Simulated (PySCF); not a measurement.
## Electronic structure of C2H7NSSi2 in real space

Input file:

```
{"job": {"kind": "uv", "xc": "PBE0", "basis": "def2-SVPD", "nstates": 8, "ntriplets": 3}, "charge": 0, "multiplicity": 1}
N      2.654069     1.898729    -0.083732
C      2.317801     0.804060    -0.047622
Si     1.762368    -0.981112    -0.016138
S      0.019888    -1.259810    -1.220126
C     -1.355555    -0.759246    -0.116864
Si    -1.513957     1.132952     0.084288
H      1.450373    -1.294956     1.373981
H      2.792486    -1.780464    -0.655268
H     -2.240327    -1.173799    -0.596616
H     -1.221703    -1.276468     0.831780
H     -1.579438     1.730459    -1.244805
H     -2.744124     1.354475     0.845272
H     -0.346270     1.605667     0.828124
```

Run with:

```sh
OMP_NUM_THREADS=1 python probes_run.py task.json out
```

Geometry: GFN2-xTB.

The calculation used PBE0/def2-SVPD, SCF density, gas phase in PySCF.

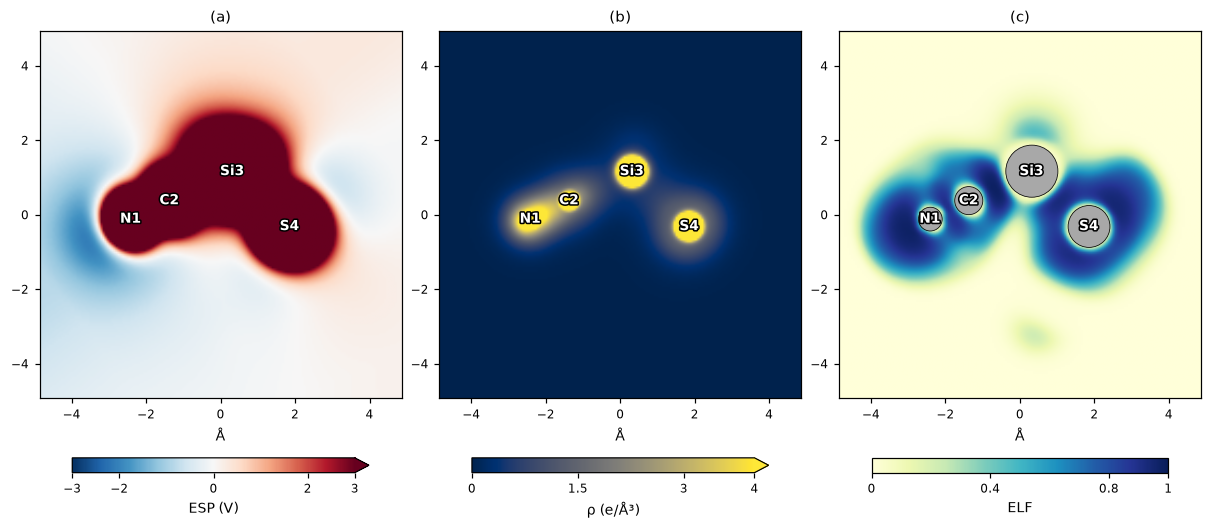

Figure 1. (a) molecular electrostatic potential; (b) total electron density; (c) electron localisation function on the plane of atoms C2, Si3 and S4. Grey discs cover the atomic cores in the ELF map.

What do the fields say about this system?

- Atoms in the plane: N, C, Si and S.
- C–N (1.15 Å): ρ at the midpoint is about 3.6 e/Å³; the ELF peaks at about 0.90 between the atoms: a multiple bond.
- C–Si (1.87 Å): ρ is about 0.9 e/Å³ halfway; the ELF peaks at about 1 between the atoms, as expected for a shared electron pair.
- Si–S (2.14 Å): ρ is about 0.83 e/Å³ halfway; the ELF peaks at about 0.90 between the atoms: a covalent bond.
- The ELF also peaks beside S4 and N1, away from the bonds: lone-pair regions.
- In this plane, outside the dense part of the molecule, the potential is most negative (−2.1 V) near N1.

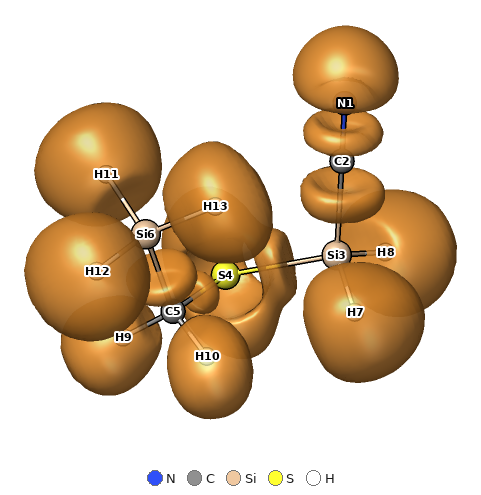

Figure 2. Isosurface of the ELF at 0.8 (orange), seen at a tilt. Only the valence region is drawn (cores and ρ < 0.01 e/Å³ removed).

Identify the bonds, lone pairs and shells in this picture.

The surface consists of one region between bonded C–N atoms (shared pairs), one region between bonded C–S atoms (shared pairs), two regions between bonded C–Si atoms (shared pairs), seven regions around hydrogen nuclei, one region on S in which the atom's valence shell and bonds are merged and one lobe on N, pointing away from the bonds (lone pairs).


 C–S (1.83 Å): the ELF peaks at about 0.90 between the atoms, as expected for a shared electron pair.

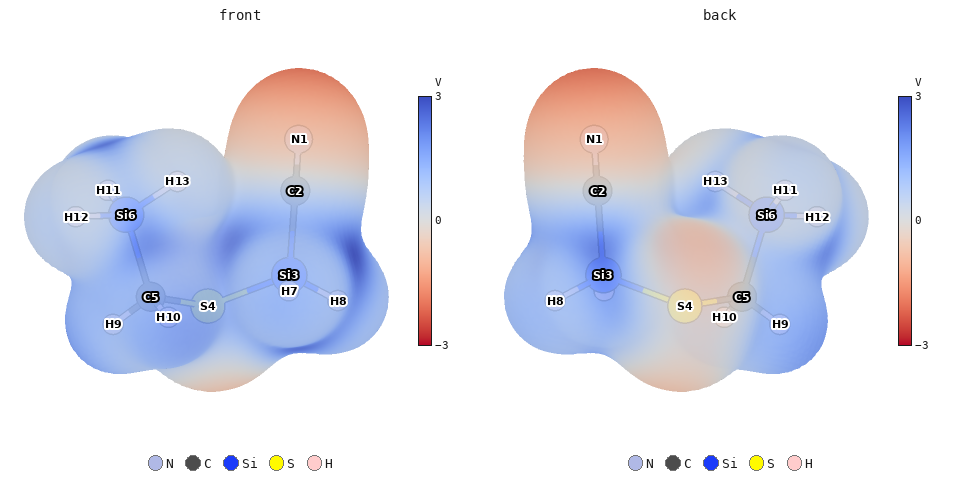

Figure 3. The electrostatic potential painted on the density surface at 0.004 e/bohr³, seen from the front and from behind; the colour scale runs from red (negative) to blue (positive).

Where is the surface potential most negative and most positive?

The most negative region (about −1.9 V, or −44 kcal/mol for a unit charge) lies over N1, the most positive (about +2.7 V, or +62 kcal/mol for a unit charge) over Si3. N1 is a likely acceptor of a hydrogen bond.

How polar is the molecule by this calculation?

Its dipole moment is 3.65 D.

The TDDFT PBE0/def2-SVPD run behind this (13 atoms in its input) took 92 s on one thread of Intel Xeon at 2.5 GHz, with a peak memory of 0.78 GiB. The host was shared with other jobs.
